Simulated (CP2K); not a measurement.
# CH6NPSi (SMILES C1NP[SiH2]1) at PBE/DZVP-MOLOPT-SR-GTH (core potential)

Aim: the vertical singlet–triplet gap of CH6NPSi at PBE/DZVP-MOLOPT-SR-GTH (core potential), from 2 runs. 

The results are computed with CP2K 2026.2.

## 1. The molecule

The species is CH6NPSi (10 atoms), meant as a singlet with charge 0. As SMILES, `C1NP[SiH2]1`. Geometry: relaxed at PBE0-D4/def2-TZVP.

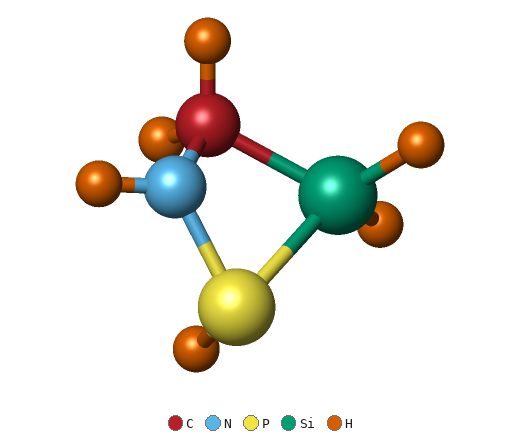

The structure, seen from a chosen angle (carbon red, nitrogen blue, phosphorus yellow, silicon teal, hydrogen orange).

## 2. The energy at PBE/DZVP-MOLOPT-SR-GTH (core potential)

Input file molecule.inp:

```
&GLOBAL
 PROJECT_NAME molecule
 RUN_TYPE ENERGY
 PRINT_LEVEL MEDIUM
&END

&FORCE_EVAL
 METHOD Quickstep
 &DFT
  BASIS_SET_FILE_NAME BASIS_MOLOPT
  POTENTIAL_FILE_NAME GTH_POTENTIALS
  &QS
   METHOD GPW
   EPS_DEFAULT 1.0E-10
  &END
  &MGRID
   CUTOFF 400
   REL_CUTOFF 50
   NGRIDS 4
  &END
  &POISSON
   PERIODIC NONE
   POISSON_SOLVER MULTIPOLE
  &END
  &SCF
   SCF_GUESS ATOMIC
   EPS_SCF 1.0E-06
   MAX_SCF 40
   &OT
    MINIMIZER DIIS
    PRECONDITIONER FULL_ALL
   &END
   &OUTER_SCF
    EPS_SCF 1.0E-06
    MAX_SCF 5
   &END
  &END
  &XC
   &XC_FUNCTIONAL PBE
   &END
  &END
  &PRINT
   &MOMENTS
    PERIODIC F
    REFERENCE COM
    MAX_MOMENT 1
   &END
   &MO_CUBES
    NLUMO 3
    NHOMO -1
    WRITE_CUBE F
   &END
   &HIRSHFELD OFF
   &END
  &END
 &END
 &SUBSYS
  &CELL
   ABC 10 10.6 10.5
   PERIODIC NONE
  &END
  &COORD
   SCALED T
   C    0.45116500   0.58422642   0.48361905
   N    0.54192500   0.59493396   0.59271429
   P    0.60044500   0.44557547   0.63182857
   Si   0.54128500   0.43790566   0.42389524
   H    0.45046500   0.66852830   0.42358095
   H    0.34763500   0.56146226   0.51065714
   H    0.51570500   0.65467925   0.66356190
   H    0.47774500   0.38165094   0.66569524
   H    0.65236500   0.46596226   0.33430476
   H    0.46013500   0.33147170   0.37357143
  &END
  &KIND C
   BASIS_SET DZVP-MOLOPT-SR-GTH-q4
   POTENTIAL GTH-PBE-q4
  &END
  &KIND N
   BASIS_SET DZVP-MOLOPT-SR-GTH-q5
   POTENTIAL GTH-PBE-q5
  &END
  &KIND P
   BASIS_SET DZVP-MOLOPT-SR-GTH-q5
   POTENTIAL GTH-PBE-q5
  &END
  &KIND Si
   BASIS_SET DZVP-MOLOPT-SR-GTH-q4
   POTENTIAL GTH-PBE-q4
  &END
  &KIND H
   BASIS_SET DZVP-MOLOPT-SR-GTH-q1
   POTENTIAL GTH-PBE-q1
  &END
 &END
&END
```

Run with:

```
$ OMP_NUM_THREADS=1 cp2k.psmp -i molecule.inp -o molecule.out
```

What it wrote:

```text
CP2K| version string:                                       CP2K version 2026.2
[...]
 GLOBAL| Method name                                                        CP2K
[...]
 GLOBAL| Run type                                                         ENERGY
[...]
 DFT| Spin restricted Kohn-Sham (RKS) calculation                            RKS
 DFT| Multiplicity                                                             1
[...]
 DFT| Charge                                                                   0
[...]
 FUNCTIONAL| PBE:
 QS| Method:                                                                 GPW
[...]
 QS| Density cutoff [a.u.]:                                                200.0
[...]
 QS| Relative density cutoff [a.u.]:                                        25.0
[...]
                             - Atoms:                                         10
[...]
                             - Spherical basis functions:                     82
[...]
 Number of electrons:                                                         24
[...]
     1 OT DIIS     0.15E+00    1.3     0.18914711       -27.2318712706 -2.72E+01
[...]
    30 OT DIIS     0.15E+00    1.3     0.00000098       -29.6472393006 -9.79E-11
  *** SCF run converged in    30 steps ***
[...]
  Overlap energy of the core charge distribution:               0.00000065426755
  Self energy of the core charge distribution:                -73.30732293472136
  Core Hamiltonian energy:                                     20.37572605318287
  Hartree energy:                                              32.60545500446170
  Exchange-correlation energy:                                 -9.32109807774506
  Total energy:                                               -29.64723930055430
[...]
                     Mulliken Population Analysis
 #  Atom  Element  Kind  Atomic population                           Net charge
       1     C        1          4.277292                             -0.277292
       2     N        2          5.167107                             -0.167107
       3     P        3          5.034872                             -0.034872
       4     Si       4          3.973087                              0.026913
       5     H        5          0.919872                              0.080128
       6     H        5          0.915745                              0.084255
       7     H        5          0.878983                              0.121017
       8     H        5          0.943213                              0.056787
       9     H        5          0.942556                              0.057444
      10     H        5          0.947273                              0.052727
 # Total charge                             24.000000                 -0.000000
[...]
  Dipole moment [Debye]
    X= -0.1725655E+01 Y=  0.4268599E+00 Z= -0.3496183E+00  Total=      1.8117198
[...]
 HOMO - LUMO gap [eV] :    4.250487
 ENERGY| Total FORCE_EVAL ( QS ) energy [hartree]            -29.647239300554304
[...]
```

Run time: 41 s. Hardware: 1 thread of Arm Neoverse V1, shared host; peak memory 0.83 GiB.

## 3. The triplet at the same level

Input file molecule.inp:

```
&GLOBAL
  PROJECT molecule
  RUN_TYPE ENERGY
  PRINT_LEVEL MEDIUM
&END GLOBAL

&FORCE_EVAL
  METHOD QS
  &DFT
    BASIS_SET_FILE_NAME BASIS_MOLOPT
    POTENTIAL_FILE_NAME GTH_POTENTIALS
    CHARGE 0
    MULTIPLICITY 3
    UKS T
    &QS
      METHOD GPW
      EPS_DEFAULT 1.0E-10
    &END QS
    ! plane-wave cutoff in Ry
    &MGRID
      CUTOFF 400
      REL_CUTOFF 50
      NGRIDS 4
    &END MGRID
    &POISSON
      PERIODIC NONE
      POISSON_SOLVER MULTIPOLE
    &END POISSON
    ! SCF settings
    &SCF
      SCF_GUESS ATOMIC
      EPS_SCF 1.0E-05
      MAX_SCF 40
      &OT ON
        MINIMIZER DIIS
        PRECONDITIONER FULL_ALL
      &END OT
      &OUTER_SCF
        EPS_SCF 1.0E-05
        MAX_SCF 2
      &END OUTER_SCF
    &END SCF
    &XC
      &XC_FUNCTIONAL PBE
      &END XC_FUNCTIONAL
    &END XC
    &PRINT
      &MOMENTS
        PERIODIC F
        REFERENCE COM
        MAX_MOMENT 1
      &END MOMENTS
      &MO_CUBES
        NLUMO 2
        NHOMO -1
        WRITE_CUBE F
      &END MO_CUBES
      &HIRSHFELD OFF
      &END HIRSHFELD
    &END PRINT
  &END DFT
  &SUBSYS
    ! box in angstrom
    &CELL
      ABC [angstrom] 10 10.6 10.5
      PERIODIC NONE
    &END CELL
    &COORD
      C      4.511650     6.192800     5.078000
      N      5.419250     6.306300     6.223500
      P      6.004450     4.723100     6.634200
      Si     5.412850     4.641800     4.450900
      H      4.504650     7.086400     4.447600
      H      3.476350     5.951500     5.361900
      H      5.157050     6.939600     6.967400
      H      4.777450     4.045500     6.989800
      H      6.523650     4.939200     3.510200
      H      4.601350     3.513600     3.922500
    &END COORD
    &KIND C
      BASIS_SET DZVP-MOLOPT-SR-GTH-q4
      POTENTIAL GTH-PBE-q4
    &END KIND
    &KIND N
      BASIS_SET DZVP-MOLOPT-SR-GTH-q5
      POTENTIAL GTH-PBE-q5
    &END KIND
    &KIND P
      BASIS_SET DZVP-MOLOPT-SR-GTH-q5
      POTENTIAL GTH-PBE-q5
    &END KIND
    &KIND Si
      BASIS_SET DZVP-MOLOPT-SR-GTH-q4
      POTENTIAL GTH-PBE-q4
    &END KIND
    &KIND H
      BASIS_SET DZVP-MOLOPT-SR-GTH-q1
      POTENTIAL GTH-PBE-q1
    &END KIND
  &END SUBSYS
&END FORCE_EVAL
```

Run with:

```
$ OMP_NUM_THREADS=1 cp2k.psmp -i molecule.inp -o molecule.out
```

What it wrote, shortened:

```text
CP2K| version string:                                       CP2K version 2026.2
[...]
 GLOBAL| Method name                                                        CP2K
[...]
 GLOBAL| Run type                                                         ENERGY
[...]
 DFT| Spin unrestricted (spin-polarized) Kohn-Sham calculation               UKS
 DFT| Multiplicity                                                             3
[...]
 DFT| Charge                                                                   0
[...]
 FUNCTIONAL| PBE:
 QS| Method:                                                                 GPW
[...]
 QS| Density cutoff [a.u.]:                                                200.0
[...]
 QS| Relative density cutoff [a.u.]:                                        25.0
[...]
                             - Atoms:                                         10
[...]
                             - Spherical basis functions:                     82
[...]
 Number of electrons:                                                         13
[...]
     1 OT DIIS     0.15E+00    2.1     0.08773407       -27.4112248525 -2.74E+01
[...]
     4 OT DIIS     0.15E+00    2.2     0.00000611       -29.5004954786 -7.78E-08
  *** SCF run converged in     4 steps ***
[...]
  Overlap energy of the core charge distribution:               0.00000065426730
  Self energy of the core charge distribution:                -73.30732293472136
  Core Hamiltonian energy:                                     20.44481446024913
  Hartree energy:                                              32.66024852607304
  Exchange-correlation energy:                                 -9.29823618449095
  Total energy:                                               -29.50049547862285
[...]
                     Mulliken Population Analysis
 #  Atom  Element  Kind  Atomic population (alpha,beta) Net charge  Spin moment
       1     C        1         2.186055     2.088847    -0.274901     0.097208
       2     N        2         2.643351     2.375078    -0.018429     0.268274
       3     P        3         3.161523     1.968669    -0.130192     1.192853
       4     Si       4         2.196891     1.877377    -0.074268     0.319514
[...]
  Dipole moment [Debye]
    X= -0.1575191E+01 Y=  0.9685567E+00 Z=  0.4203515E+00  Total=      1.8963188
[...]
 HOMO - LUMO gap [eV] :    0.712521
 ENERGY| Total FORCE_EVAL ( QS ) energy [hartree]            -29.500495478622845
[...]
```

Run time: 100 s. Hardware: 1 thread of Arm Neoverse V1, shared host; peak memory 1.1 GiB.

## 4. Summary of results

Level: PBE/DZVP-MOLOPT-SR-GTH (core potential).

```
                                        quantity         value
                           singlet: total energy  -29.64724 Eh
                          singlet: dipole moment        1.81 D
                            singlet: HOMO energy      -5.30 eV
                            singlet: LUMO energy      -1.05 eV
                          singlet: HOMO–LUMO gap       4.25 eV
                           triplet: total energy  -29.50050 Eh
                          triplet: dipole moment        1.90 D
     triplet: HOMO energy (highest over α and β)      -1.70 eV
                                   triplet: ⟨S²⟩         2.006
vertical energy of the triplet above the singlet      3.993 eV
```

What this shows: At this shape the triplet lies 3.99 eV (92 kcal/mol) above the singlet.
